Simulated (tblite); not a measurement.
# C4H13B3N2: geometry relaxation (part 2 of 2)

Continued. System: C4H13B3N2, SMILES CBBB(N)NC1CC1. Method: GFN2-xTB geometry optimisation, gas phase (tblite 0.8.0). It belongs to a series of runs on one base structure; here: BH inserted into a B-B bond.

Geometry of the input (Å):
```
C  3.9186  1.0002  0.0652
B  2.7179  0.1909  -0.6088
B  1.3042  -0.0343  0.2252
B  0.0160  -0.8721  -0.4550
N  0.1520  -1.5338  -1.8086
N  -1.2832  -1.0768  0.3402
C  -1.9636  0.2099  0.4759
C  -2.9687  0.4921  -0.6158
C  -3.4443  0.0414  0.7556
H  3.5692  2.0359  0.2919
H  4.2198  0.5048  1.0062
H  4.7682  1.0373  -0.6299
H  2.8528  -0.2640  -1.6723
H  1.1807  0.4313  1.2995
H  0.9776  -2.1601  -1.7811
H  0.3618  -0.7748  -2.4929
H  -1.0197  -1.4035  1.3040
H  -1.4682  1.0504  0.9990
H  -3.1282  1.5699  -0.8247
H  -3.0477  -0.2937  -1.3988
H  -3.9015  0.8669  1.3637
H  -3.8243  -0.9988  0.7885
```

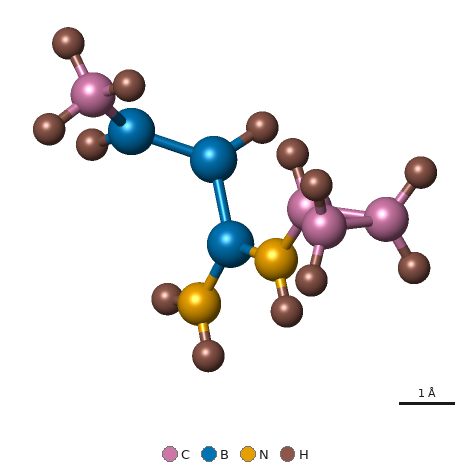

Fig. 1: The geometry at step 153 of the log (ball-and-stick view, seen at a tilt).

Trajectory as extended XYZ, continued
```
22
Properties=species:S:1:pos:R:3:forces:R:3 step=88 energy=-672.25591
C     3.4421    1.4309   -0.2458   -0.0180   0.0250  -0.0070
B     2.7978    0.0105    0.0396   -0.0400  -0.0180   0.0340
B     1.3418   -0.4075    0.5853    0.0020  -0.0650  -0.0260
B     0.2183   -0.9572   -0.5390    0.0160  -0.0140   0.0360
N     0.6009   -2.0278   -1.3773   -0.0140  -0.0050  -0.0160
N    -1.1060   -0.4847   -0.6851    0.0080  -0.0110  -0.0060
C    -1.7921    0.3978    0.1897    0.0430   0.0330  -0.0310
C    -3.0918    1.0286   -0.2058   -0.0660   0.0390   0.0170
C    -3.0720   -0.0386    0.8539    0.0260  -0.0280  -0.0020
H     2.7830    2.2810   -0.0920   -0.0800   0.0030  -0.0120
H     4.2843    1.5583    0.4339    0.0710   0.0080  -0.0200
H     3.8483    1.5071   -1.2550    0.0010  -0.0340   0.0530
H     3.5102   -0.8993   -0.2273    0.0450   0.0380   0.0180
H     1.0765   -0.5915    1.7188    0.0320   0.0310  -0.0400
H    -0.0265   -2.5159   -1.9935   -0.0230   0.0130  -0.0420
H     1.5267   -2.4118   -1.3791    0.0190  -0.0100  -0.0110
H    -1.7143   -0.9044   -1.3749   -0.0150  -0.0060   0.0280
H    -1.1034    0.9899    0.7800   -0.0220   0.0020   0.0060
H    -3.3006    2.0431    0.0944    0.0550   0.0470   0.0230
H    -3.5249    0.7771   -1.1614    0.0330  -0.0490  -0.0670
H    -3.2442    0.2424    1.8796   -0.0500   0.0080   0.0280
H    -3.4644   -1.0086    0.5884   -0.0200  -0.0080   0.0380
22
Properties=species:S:1:pos:R:3:forces:R:3 step=109 energy=-672.28714
C     3.2793    1.4397   -0.2300   -0.0140  -0.0270   0.0030
B     2.8287   -0.0321    0.1649   -0.0100   0.0160   0.0030
B     1.3496   -0.5152    0.5859   -0.0020  -0.0130   0.0110
B     0.2436   -1.0536   -0.5597    0.0020   0.0070   0.0010
N     0.5806   -2.0794   -1.4705    0.0070   0.0250  -0.0070
N    -1.0696   -0.5380   -0.6659   -0.0010   0.0300   0.0200
C    -1.7124    0.3846    0.2017   -0.0110  -0.0020   0.0120
C    -2.9865    1.0620   -0.2068    0.0150  -0.0060  -0.0100
C    -3.0121    0.0138    0.8715    0.0170  -0.0070   0.0170
H     2.5166    2.2047   -0.1003    0.0120  -0.0140   0.0070
H     4.1584    1.7417    0.3384   -0.0110   0.0130   0.0030
H     3.5820    1.4528   -1.2767    0.0020   0.0150  -0.0160
H     3.6965   -0.8334    0.0706   -0.0220   0.0180  -0.0030
H     1.0020   -0.5940    1.7077    0.0310  -0.0170   0.0220
H    -0.0593   -2.4485   -2.1537    0.0010  -0.0350   0.0010
H     1.4884   -2.5038   -1.5122   -0.0080   0.0070  -0.0090
H    -1.7024   -0.9209   -1.3539   -0.0170  -0.0220  -0.0230
H    -1.0041    0.9607    0.7837    0.0040  -0.0140  -0.0080
H    -3.1413    2.0910    0.0776    0.0020   0.0200  -0.0100
H    -3.4198    0.8083   -1.1633    0.0170   0.0020  -0.0160
H    -3.1864    0.3254    1.8895    0.0090  -0.0050  -0.0040
H    -3.4421   -0.9463    0.6288   -0.0230   0.0080   0.0060
22
Properties=species:S:1:pos:R:3:forces:R:3 step=131 energy=-672.29593
C     3.1535    1.4687   -0.2314   -0.0180   0.0170  -0.0110
B     2.7717   -0.0134    0.1869   -0.0050  -0.0340   0.0080
B     1.3398   -0.6030    0.6316    0.0230   0.0100  -0.0080
B     0.2538   -1.1209   -0.5435   -0.0030   0.0030   0.0260
N     0.6115   -2.1056   -1.4910    0.0020   0.0120  -0.0090
N    -1.0609   -0.6069   -0.6347    0.0260   0.0140  -0.0240
C    -1.6674    0.3543    0.2170    0.0250  -0.0050  -0.0270
C    -2.8892    1.1038   -0.2220    0.0020   0.0040   0.0030
C    -2.9955    0.0742    0.8706   -0.0070   0.0000  -0.0120
H     2.3684    2.2071   -0.0858   -0.0060  -0.0040   0.0210
H     4.0374    1.8085    0.3067    0.0040   0.0210   0.0090
H     3.4232    1.4866   -1.2879    0.0000  -0.0060   0.0070
H     3.6680   -0.7795    0.0689   -0.0100   0.0020  -0.0250
H     1.0341   -0.7956    1.7524    0.0050   0.0120  -0.0210
H    -0.0185   -2.4724   -2.1848   -0.0020  -0.0010   0.0000
H     1.5347   -2.4921   -1.5582   -0.0190  -0.0220   0.0190
H    -1.6917   -0.9547   -1.3441   -0.0090  -0.0070   0.0280
H    -0.9345    0.9009    0.7971    0.0080  -0.0360   0.0270
H    -2.9789    2.1449    0.0465   -0.0200   0.0140  -0.0230
H    -3.3186    0.8625   -1.1838    0.0030   0.0140   0.0110
H    -3.1636    0.4086    1.8819    0.0090   0.0150   0.0090
H    -3.4878   -0.8565    0.6346   -0.0090  -0.0220  -0.0100
22
Properties=species:S:1:pos:R:3:forces:R:3 step=153 energy=-672.31268
C     2.8963    1.5547   -0.1804   -0.0480  -0.0870  -0.0220
B     2.7225   -0.0001    0.1078    0.0460   0.0080  -0.0350
B     1.4031   -0.7470    0.6417   -0.0300   0.0160   0.0120
B     0.2796   -1.2461   -0.5031   -0.0120  -0.0490  -0.0470
N     0.6191   -2.2135   -1.4742    0.0150  -0.0930  -0.0130
N    -1.0376   -0.7372   -0.5530    0.0250   0.0630   0.0170
C    -1.5757    0.2946    0.2582   -0.0480  -0.0080   0.0510
C    -2.6462    1.2072   -0.2641   -0.0150   0.0050   0.0140
C    -2.9766    0.2021    0.8066    0.0580  -0.0580   0.0220
H     2.0271    2.1499    0.0843   -0.0140   0.0690   0.0000
H     3.7558    1.9730    0.3399    0.0280  -0.0460   0.0520
H     3.0931    1.7052   -1.2412   -0.0250   0.0210  -0.0250
H     3.6434   -0.6640   -0.2318    0.0210   0.0530   0.0300
H     1.1878   -1.0480    1.7583    0.0250  -0.0020  -0.0030
H    -0.0154   -2.5704   -2.1697   -0.0270   0.0160   0.0460
H     1.5157   -2.6627   -1.5072    0.0040   0.0240  -0.0040
H    -1.7012   -1.0855   -1.2299    0.0020  -0.0100  -0.0340
H    -0.8210    0.7320    0.8993    0.0090  -0.0070   0.0140
H    -2.6075    2.2522    0.0024   -0.0390  -0.0030  -0.0100
H    -3.0363    1.0220   -1.2533    0.0140   0.0230  -0.0400
H    -3.1655    0.5596    1.8081   -0.0070  -0.0290  -0.0410
H    -3.5708   -0.6586    0.5285    0.0200   0.0930   0.0160
22
Properties=species:S:1:pos:R:3:forces:R:3 step=175 energy=-672.34238
C     2.3671    1.6737   -0.0706    0.0150  -0.0110  -0.0100
B     2.5850    0.0985   -0.0400    0.0060  -0.0130   0.0090
B     1.5170   -0.9456    0.5609   -0.0100  -0.0130   0.0120
B     0.3099   -1.4895   -0.4701    0.0110   0.0140  -0.0090
N     0.5277   -2.5384   -1.3893    0.0110   0.0110  -0.0130
N    -0.9690   -0.8865   -0.4773    0.0210   0.0030  -0.0080
C    -1.3862    0.2111    0.3198   -0.0110   0.0010  -0.0190
C    -2.1517    1.3541   -0.2917   -0.0050   0.0080   0.0270
C    -2.8345    0.4074    0.6607   -0.0010   0.0160  -0.0070
H     1.4464    2.0121    0.3992    0.0060   0.0090  -0.0030
H     3.1967    2.1803    0.4224   -0.0010   0.0010  -0.0080
H     2.3623    2.0338   -1.0994    0.0040  -0.0070   0.0150
H     3.5765   -0.2682   -0.5719   -0.0210   0.0400   0.0080
H     1.5248   -1.3575    1.6634   -0.0030   0.0030  -0.0230
H    -0.1627   -2.8697   -2.0418   -0.0190   0.0010   0.0110
H     1.4113   -3.0014   -1.4910    0.0000  -0.0260   0.0110
H    -1.6719   -1.1775   -1.1426   -0.0050  -0.0070   0.0150
H    -0.6553    0.4488    1.0827    0.0050   0.0070  -0.0110
H    -1.9527    2.3609    0.0437    0.0170  -0.0260  -0.0150
H    -2.4059    1.2882   -1.3398   -0.0090  -0.0010   0.0300
H    -3.0885    0.7705    1.6447   -0.0150  -0.0080  -0.0030
H    -3.5565   -0.2859    0.2553    0.0050  -0.0020  -0.0100
22
Properties=species:S:1:pos:R:3:forces:R:3 step=197 energy=-672.34481
C     2.3606    1.6839   -0.0624    0.0020   0.0020  -0.0030
B     2.5879    0.1108   -0.0262    0.0010   0.0040   0.0060
B     1.5180   -0.9463    0.5483    0.0010   0.0030   0.0020
B     0.3161   -1.4902   -0.4868   -0.0050  -0.0040  -0.0010
N     0.5167   -2.5552   -1.3912   -0.0030  -0.0010  -0.0020
N    -0.9567   -0.8746   -0.5014   -0.0030  -0.0020   0.0030
C    -1.3757    0.2147    0.3056    0.0060   0.0030   0.0020
C    -2.1469    1.3641   -0.2843   -0.0010   0.0010   0.0050
C    -2.8238    0.4010    0.6548    0.0030  -0.0040  -0.0010
H     1.4426    2.0255    0.4103    0.0030  -0.0030   0.0040
H     3.1923    2.2044    0.4114    0.0040   0.0000   0.0030
H     2.3425    2.0264   -1.0966   -0.0030   0.0060  -0.0040
H     3.5939   -0.2368   -0.5408   -0.0030  -0.0010   0.0010
H     1.5161   -1.3662    1.6473    0.0010   0.0010  -0.0030
H    -0.1905   -2.8927   -2.0221   -0.0010  -0.0030  -0.0020
H     1.3808   -3.0581   -1.4696    0.0020  -0.0020   0.0000
H    -1.6685   -1.1753   -1.1524    0.0000  -0.0040  -0.0080
H    -0.6416    0.4494    1.0665   -0.0020  -0.0010   0.0020
H    -1.9408    2.3631    0.0667    0.0010   0.0080  -0.0050
H    -2.4102    1.3173   -1.3305   -0.0040  -0.0060   0.0040
H    -3.0819    0.7429    1.6452   -0.0020   0.0030  -0.0010
H    -3.5415   -0.2889    0.2354    0.0020   0.0010  -0.0020
```

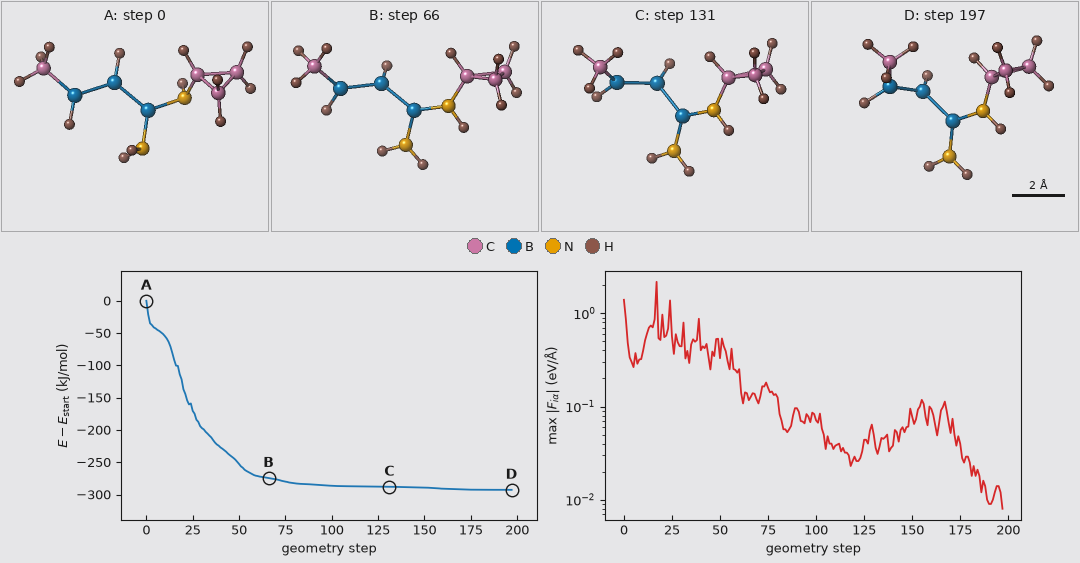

Fig. 2: Frames of the relaxation (ball-and-stick view, seen at a tilt) above the curves, on which the letters mark them (steps are counted from 0).

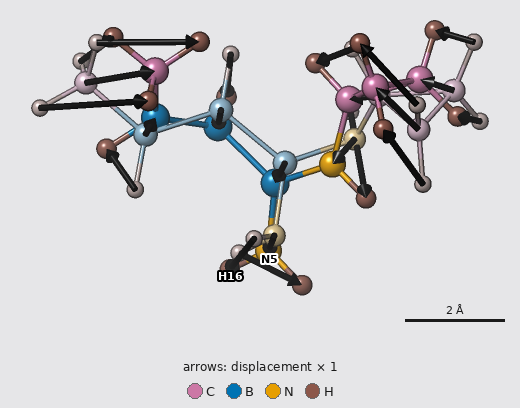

Fig. 3: Start (faint) and end (solid) with the displacements as black arrows, at true length (ball-and-stick view, seen at a tilt). The two geometries are laid on each other by the best rigid fit. After 197 geometry steps the energy has fallen by 292.7 kJ/mol. Largest force component: 1.4 eV/Å at the start, 0.008 eV/Å at the end. The atom that moves furthest after the best rigid fit is H12 (2.71 Å). Largest moves by element: H 2.71 Å, C 1.72 Å, N 1.15 Å, B 0.98 Å. Among the contacts that change: B4–N6 1.537 → 1.414 Å, B4–N5 1.513 → 1.412 Å, B2–B3 1.657 → 1.610 Å, C9–H21 1.123 → 1.079 Å. Among the angles that change: B4–N6–C7 108.9° → 126.5°, B4–N5–H16 106.7° → 123.4°, B4–N5–H15 108.2° → 123.7°. (Atoms are counted from 1 in the order of the input.)

Key numbers

- outcome: converged
- total energy: −672.3448 eV
- wall time: 1.4 s
- peak memory: 0.18 GiB

Hardware: one thread of Arm Neoverse V2. The host was shared with other jobs.
